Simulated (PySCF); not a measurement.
# NH3: NMR shifts at several levels of theory, part 2 of 2

PySCF 2.14.0. Atoms count from 0.

**9. Nuclear shieldings: B97-2/pcSseg-2**

The job: settings as JSON, then the geometry in Å.

```
{"job": {"kind": "nmr", "xc": "B97-2", "basis": "pcSseg-2", "pop": false}, "charge": 0, "multiplicity": 1}
N      0.004882    -0.004355     0.303073
H      0.078569    -0.931059    -0.115780
H     -0.849338     0.398106    -0.081591
H      0.765859     0.537376    -0.105697
```

Method: GIAO B97-2/pcSseg-2 NMR shielding, non-relativistic, gas phase.

Standard output:

```text
coarse grid: 2928 points
cycle   1  E = -56.5326892271  dE = -9.957e-02  |g| = 3.838e-01  |ddm| = 1.072e+00
cycle   2  E = -56.5034838174  dE =  2.921e-02  |g| = 5.355e-01  |ddm| = 5.544e-01
cycle   3  E = -56.5654897570  dE = -6.201e-02  |g| = 1.735e-02  |ddm| = 3.213e-01
cycle   4  E = -56.5655445819  dE = -5.482e-05  |g| = 3.267e-03  |ddm| = 1.634e-02
cycle   5  E = -56.5655464203  dE = -1.838e-06  |g| = 2.916e-04  |ddm| = 1.856e-03
final grid: 27112 points
cycle   6  E = -56.5648516601  dE = -2.321e-05  |g| = 1.602e-03  |ddm| = 1.031e-02
cycle   7  E = -56.5648514744  dE =  1.857e-07  |g| = 1.823e-03  |ddm| = 1.499e-03
cycle   8  E = -56.5648521328  dE = -6.584e-07  |g| = 2.203e-04  |ddm| = 9.394e-04
cycle   9  E = -56.5648521427  dE = -9.856e-09  |g| = 3.883e-05  |ddm| = 1.504e-04
cycle  10  E = -56.5648521430  dE = -3.084e-10  |g| = 2.672e-06  |ddm| = 4.758e-05
converged SCF energy = -56.5648521430

GIAO shielding tensors (ppm)
atom      isotropic    diamagn.    paramagn.     s11        s22        s33       span
  0 N      259.600     315.244     -55.643    229.113    274.842    274.845     45.732
  1 H       31.602      31.348       0.253     26.006     26.846     41.953     15.947
  2 H       31.602      31.349       0.253     26.006     26.846     41.953     15.947
  3 H       31.602      31.348       0.253     26.006     26.846     41.953     15.946
```

Wall time 1.4 s (1 thread, shared host).

In short: δ N0 0.0, H1 -0.24 ppm (means over like atoms).

**10. NMR shieldings: CAM-B3LYP/pcSseg-2**

The job: settings as JSON, then the geometry in Å.

```
{"job": {"kind": "nmr", "xc": "CAM-B3LYP", "basis": "pcSseg-2", "pop": false}, "charge": 0, "multiplicity": 1}
N      0.004882    -0.004355     0.303073
H      0.078569    -0.931059    -0.115780
H     -0.849338     0.398106    -0.081591
H      0.765859     0.537376    -0.105697
```

Method: GIAO CAM-B3LYP/pcSseg-2 NMR shielding, non-relativistic, gas phase.

Standard output:

```text
coarse grid: 2928 points
cycle   1  E = -56.5293722992  dE = -1.230e-01  |g| = 3.489e-01  |ddm| = 1.075e+00
cycle   2  E = -56.5272061993  dE =  2.166e-03  |g| = 3.844e-01  |ddm| = 4.403e-01
cycle   3  E = -56.5565997708  dE = -2.939e-02  |g| = 2.151e-02  |ddm| = 2.024e-01
cycle   4  E = -56.5566764901  dE = -7.672e-05  |g| = 3.801e-03  |ddm| = 1.085e-02
cycle   5  E = -56.5566800992  dE = -3.609e-06  |g| = 4.530e-04  |ddm| = 3.374e-03
final grid: 27112 points
cycle   6  E = -56.5584278259  dE = -1.359e-05  |g| = 3.014e-03  |ddm| = 6.822e-03
cycle   7  E = -56.5584274027  dE =  4.232e-07  |g| = 3.373e-03  |ddm| = 2.684e-03
cycle   8  E = -56.5584295771  dE = -2.174e-06  |g| = 7.807e-05  |ddm| = 1.521e-03
cycle   9  E = -56.5584295792  dE = -2.186e-09  |g| = 2.039e-05  |ddm| = 7.845e-05
cycle  10  E = -56.5584295794  dE = -1.912e-10  |g| = 4.895e-06  |ddm| = 3.715e-05
converged SCF energy = -56.5584295794

GIAO shielding tensors (ppm)
atom      isotropic    diamagn.    paramagn.     s11        s22        s33       span
  0 N      261.834     313.027     -51.193    230.553    277.473    277.476     46.923
  1 H       31.460      31.232       0.228     25.814     26.591     41.974     16.160
  2 H       31.460      31.232       0.228     25.814     26.591     41.974     16.160
  3 H       31.460      31.232       0.228     25.814     26.591     41.974     16.160
```

Run time: 1.7 s. Hardware: 1 thread, shared host.

In short: δ N0 0.0, H1 -0.12 ppm (means over like atoms).

**11. NMR shieldings: wB97X-D/pcSseg-2**

The job: settings as JSON, then the geometry in Å.

```
{"job": {"kind": "nmr", "xc": "wB97X-D", "basis": "pcSseg-2", "pop": false}, "charge": 0, "multiplicity": 1}
N      0.004882    -0.004355     0.303073
H      0.078569    -0.931059    -0.115780
H     -0.849338     0.398106    -0.081591
H      0.765859     0.537376    -0.105697
```

Level: GIAO wB97X-D/pcSseg-2 NMR shielding, non-relativistic, gas phase.

Standard output:

```text
coarse grid: 2928 points
cycle   1  E = -56.5391932603  dE = -1.355e-01  |g| = 3.420e-01  |ddm| = 1.079e+00
cycle   2  E = -56.5458184364  dE = -6.625e-03  |g| = 3.272e-01  |ddm| = 3.651e-01
cycle   3  E = -56.5663906499  dE = -2.057e-02  |g| = 2.167e-02  |ddm| = 1.546e-01
cycle   4  E = -56.5664817255  dE = -9.108e-05  |g| = 5.374e-03  |ddm| = 1.393e-02
cycle   5  E = -56.5664919482  dE = -1.022e-05  |g| = 7.002e-04  |ddm| = 6.463e-03
cycle   6  E = -56.5664922512  dE = -3.030e-07  |g| = 9.600e-05  |ddm| = 1.657e-03
final grid: 27112 points
cycle   7  E = -56.5676921470  dE = -3.969e-05  |g| = 4.673e-03  |ddm| = 1.358e-02
cycle   8  E = -56.5676925900  dE = -4.431e-07  |g| = 4.874e-03  |ddm| = 4.124e-03
cycle   9  E = -56.5676969895  dE = -4.399e-06  |g| = 2.005e-04  |ddm| = 1.999e-03
cycle  10  E = -56.5676970113  dE = -2.181e-08  |g| = 4.871e-05  |ddm| = 2.783e-04
cycle  11  E = -56.5676970134  dE = -2.112e-09  |g| = 1.579e-05  |ddm| = 8.900e-05
cycle  12  E = -56.5676970137  dE = -2.743e-10  |g| = 2.512e-06  |ddm| = 3.660e-05
converged SCF energy = -56.5676970137

GIAO shielding tensors (ppm)
atom      isotropic    diamagn.    paramagn.     s11        s22        s33       span
  0 N      260.063     314.927     -54.864    229.986    275.098    275.104     45.117
  1 H       31.526      31.287       0.239     25.898     26.740     41.940     16.043
  2 H       31.526      31.288       0.238     25.898     26.740     41.941     16.043
  3 H       31.525      31.285       0.240     25.897     26.740     41.940     16.042
```

Run time: 1.6 s. Hardware: 1 thread, shared host.

In short: δ N0 0.0, H1 -0.17 ppm (means over like atoms).

**12. NMR shieldings: LDA/pcSseg-1**

The job: settings as JSON, then the geometry in Å.

```
{"job": {"kind": "nmr", "xc": "LDA", "basis": "pcSseg-1", "pop": false}, "charge": 0, "multiplicity": 1}
N      0.004882    -0.004355     0.303073
H      0.078569    -0.931059    -0.115780
H     -0.849338     0.398106    -0.081591
H      0.765859     0.537376    -0.105697
```

Method: GIAO LDA/pcSseg-1 NMR shielding, non-relativistic, gas phase.

Standard output:

```text
coarse grid: 2928 points
cycle   1  E = -56.0073965602  dE = -5.551e-02  |g| = 4.820e-01  |ddm| = 1.421e+00
cycle   2  E = -55.9047911241  dE =  1.026e-01  |g| = 8.346e-01  |ddm| = 8.370e-01
cycle   3  E = -56.0572117250  dE = -1.524e-01  |g| = 2.612e-02  |ddm| = 5.624e-01
cycle   4  E = -56.0573514332  dE = -1.397e-04  |g| = 3.670e-03  |ddm| = 2.072e-02
cycle   5  E = -56.0573539025  dE = -2.469e-06  |g| = 2.658e-04  |ddm| = 2.552e-03
final grid: 27112 points
cycle   6  E = -56.0660520939  dE = -6.168e-06  |g| = 3.894e-03  |ddm| = 5.809e-03
cycle   7  E = -56.0660453742  dE =  6.720e-06  |g| = 7.011e-03  |ddm| = 6.206e-03
cycle   8  E = -56.0660552247  dE = -9.851e-06  |g| = 1.058e-04  |ddm| = 3.956e-03
cycle   9  E = -56.0660552268  dE = -2.133e-09  |g| = 1.437e-05  |ddm| = 8.605e-05
cycle  10  E = -56.0660552269  dE = -4.665e-11  |g| = 1.077e-06  |ddm| = 1.195e-05
converged SCF energy = -56.0660552269

GIAO shielding tensors (ppm)
atom      isotropic    diamagn.    paramagn.     s11        s22        s33       span
  0 N      271.914     311.885     -39.971    230.547    292.597    292.599     62.052
  1 H       31.445      30.222       1.223     25.713     26.300     42.323     16.609
  2 H       31.445      30.223       1.223     25.713     26.300     42.323     16.609
  3 H       31.445      30.222       1.223     25.713     26.300     42.322     16.609
```

It took 0.3 s on 1 thread, shared host.

This run: δ N0 0.0, H1 -0.62 ppm (means over like atoms).

**13. Nuclear shieldings: BLYP/pcSseg-1**

The job: settings as JSON, then the geometry in Å.

```
{"job": {"kind": "nmr", "xc": "BLYP", "basis": "pcSseg-1", "pop": false}, "charge": 0, "multiplicity": 1}
N      0.004882    -0.004355     0.303073
H      0.078569    -0.931059    -0.115780
H     -0.849338     0.398106    -0.081591
H      0.765859     0.537376    -0.105697
```

With the program's defaults for keys left out, this is: GIAO BLYP/pcSseg-1 NMR shielding, non-relativistic, gas phase.

Standard output:

```text
coarse grid: 2928 points
cycle   1  E = -56.4669434019  dE = -4.773e-02  |g| = 4.918e-01  |ddm| = 1.434e+00
cycle   2  E = -56.3559495356  dE =  1.110e-01  |g| = 8.541e-01  |ddm| = 9.104e-01
cycle   3  E = -56.5185309014  dE = -1.626e-01  |g| = 2.651e-02  |ddm| = 6.246e-01
cycle   4  E = -56.5186812301  dE = -1.503e-04  |g| = 4.030e-03  |ddm| = 2.313e-02
cycle   5  E = -56.5186842334  dE = -3.003e-06  |g| = 3.278e-04  |ddm| = 2.778e-03
final grid: 27112 points
cycle   6  E = -56.5230307461  dE = -1.398e-06  |g| = 7.191e-03  |ddm| = 8.420e-03
cycle   7  E = -56.5230074459  dE =  2.330e-05  |g| = 1.293e-02  |ddm| = 1.188e-02
cycle   8  E = -56.5230412251  dE = -3.378e-05  |g| = 7.934e-05  |ddm| = 7.656e-03
cycle   9  E = -56.5230412262  dE = -1.123e-09  |g| = 1.109e-05  |ddm| = 6.786e-05
cycle  10  E = -56.5230412262  dE = -2.711e-11  |g| = 1.440e-06  |ddm| = 1.030e-05
converged SCF energy = -56.5230412262

GIAO shielding tensors (ppm)
atom      isotropic    diamagn.    paramagn.     s11        s22        s33       span
  0 N      262.569     309.511     -46.942    221.409    283.148    283.151     61.741
  1 H       31.861      30.587       1.275     26.365     27.184     42.035     15.670
  2 H       31.861      30.587       1.274     26.365     27.184     42.035     15.670
  3 H       31.861      30.587       1.275     26.365     27.184     42.035     15.670
```

It took 0.4 s on 1 thread, shared host.

Key values: δ N0 0.0, H1 -0.50 ppm (means over like atoms).

**14. Shielding tensors: BP86/pcSseg-1**

The job: settings as JSON, then the geometry in Å.

```
{"job": {"kind": "nmr", "xc": "BP86", "basis": "pcSseg-1", "pop": false}, "charge": 0, "multiplicity": 1}
N      0.004882    -0.004355     0.303073
H      0.078569    -0.931059    -0.115780
H     -0.849338     0.398106    -0.081591
H      0.765859     0.537376    -0.105697
```

With the program's defaults for keys left out, this is: GIAO BP86/pcSseg-1 NMR shielding, non-relativistic, gas phase.

Standard output:

```text
coarse grid: 2928 points
cycle   1  E = -56.5013696756  dE = -5.561e-02  |g| = 4.627e-01  |ddm| = 1.428e+00
cycle   2  E = -56.4138207804  dE =  8.755e-02  |g| = 7.797e-01  |ddm| = 7.973e-01
cycle   3  E = -56.5475162669  dE = -1.337e-01  |g| = 2.374e-02  |ddm| = 5.279e-01
cycle   4  E = -56.5476310249  dE = -1.148e-04  |g| = 3.267e-03  |ddm| = 1.785e-02
cycle   5  E = -56.5476329519  dE = -1.927e-06  |g| = 2.798e-04  |ddm| = 2.235e-03
final grid: 27112 points
cycle   6  E = -56.5503876824  dE = -6.560e-06  |g| = 4.893e-03  |ddm| = 7.214e-03
cycle   7  E = -56.5503778053  dE =  9.877e-06  |g| = 8.551e-03  |ddm| = 7.783e-03
cycle   8  E = -56.5503926422  dE = -1.484e-05  |g| = 1.102e-04  |ddm| = 4.906e-03
cycle   9  E = -56.5503926444  dE = -2.187e-09  |g| = 1.417e-05  |ddm| = 8.009e-05
cycle  10  E = -56.5503926444  dE = -4.587e-11  |g| = 1.131e-06  |ddm| = 1.160e-05
converged SCF energy = -56.5503926444

GIAO shielding tensors (ppm)
atom      isotropic    diamagn.    paramagn.     s11        s22        s33       span
  0 N      263.103     311.184     -48.080    224.160    282.574    282.576     58.416
  1 H       31.797      30.619       1.178     26.247     27.072     42.072     15.826
  2 H       31.797      30.619       1.178     26.247     27.071     42.072     15.826
  3 H       31.797      30.619       1.178     26.247     27.072     42.072     15.825
```

Run time: 0.5 s. Hardware: 1 thread, shared host.

In short: δ N0 0.0, H1 -0.53 ppm (means over like atoms).

**15. Run by run: NMR shifts**

Isotropic shieldings (ppm), means over like atoms, with basis size and wall time:

| run | H1 | N0 | functions | time |
| --- | --- | --- | --- | --- |
| PBE/pcSseg-2 | 31.63 | 261.0 | 78 | 1.2 s |
| KT2/pcSseg-2 | 31.65 | 260.1 | 78 | 1.8 s |
| KT3/pcSseg-2 | 31.76 | 258.7 | 78 | 1.4 s |
| B3LYP/pcSseg-2 | 31.60 | 258.5 | 78 | 1.5 s |
| mPW1PW91/pcSseg-2 | 31.54 | 260.5 | 78 | 1.5 s |
| WP04/pcSseg-2 | 31.64 | 244.7 | 78 | 1.5 s |
| B97-2/pcSseg-2 | 31.60 | 259.6 | 78 | 1.4 s |
| CAM-B3LYP/pcSseg-2 | 31.46 | 261.8 | 78 | 1.7 s |
| wB97X-D/pcSseg-2 | 31.53 | 260.1 | 78 | 1.6 s |
| LDA/pcSseg-1 | 31.45 | 271.9 | 32 | 0.3 s |
| BLYP/pcSseg-1 | 31.86 | 262.6 | 32 | 0.4 s |
| BP86/pcSseg-1 | 31.80 | 263.1 | 32 | 0.5 s |

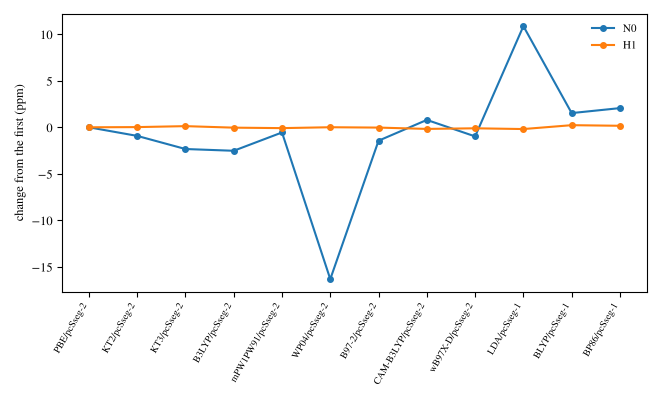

How the tabulated atoms move from run to run.

**16. Summary of results**

The summary covers parts 1 to 2.

| quantity | value |
| --- | --- |
| point group | C3v |
| rotational constants (main isotopes) | 291.97, 291.97, 190.75 GHz |
| ¹H shifts against TMS (PBE/pcSseg-2, means over atoms taken as alike) | -0.46 ppm |
| shieldings of N (PBE/pcSseg-2) | N0 261.0 ppm |
| range of the shielding of N0 | 244.7 to 271.9 ppm |

**Reading.** Single values in the summary come from the first run of each kind that ended normally (PBE/pcSseg-2), which need not be the best level. With PBE0/def2-SVP, its start was all but relaxed already: 2 steps gained 0.6 meV. At PBE/pcSseg-2: The widest tensor belongs to N0: span 50 ppm, with a paramagnetic part of -54 ppm. In ppm, N0 moves most: its shielding spreads over 27.2 ppm, from 244.7 (WP04/pcSseg-2) to 271.9 (LDA/pcSseg-1).
